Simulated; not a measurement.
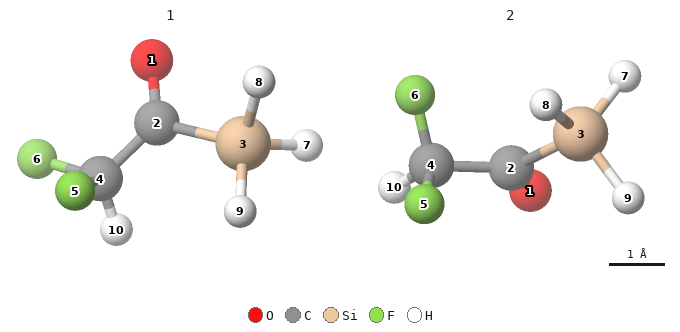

Two geometries of C2H4F2OSi, drawn at one scale. One is the start of a relaxation, the other its converged end. The picture is a ball-and-stick view, seen at a tilt.

Computed with an electronic-structure code, RKS LDA/6-31G*. Set-up: no spin polarisation; force threshold 0.015 eV/Å; at most 40 steps.

Which one is relaxed?

Structure 2 is the relaxed one. The run was meant to prepare an end point of a later path (torsion) calculation, from a guessed geometry; whether the relaxed structure still is that end point isn't judged here. Over 37 accepted moves (38 points after the start) the energy falls by 67.4 kJ/mol. The largest force component goes from 5 to 0.015 eV/Å. The line search rejected the trial step at point 22 of the run, counted from 0. O1 moves most after the best rigid fit: 2.62 Å. By element the largest moves are O 2.62 Å, F 1.70 Å, H 1.42 Å, C 0.92 Å, Si 0.22 Å. Near-neighbour distances that change, for instance: C4–F5 1.437 → 1.354 Å, C2–Si3 1.864 → 1.931 Å, C4–H10 1.044 → 1.110 Å, O1–C2 1.275 → 1.215 Å. Bond angles that change, for instance: C2–Si3–H9 113.9° → 106.0°, C2–C4–F6 114.3° → 107.1°, C2–Si3–H7 112.0° → 106.1°. Among other motions, groups turn about C2–Si3 by about 125°, C2–C4 by about 120°. Cost: 58 s on 2 threads of Arm Neoverse V1, on a shared host, peak memory 0.15 GiB.
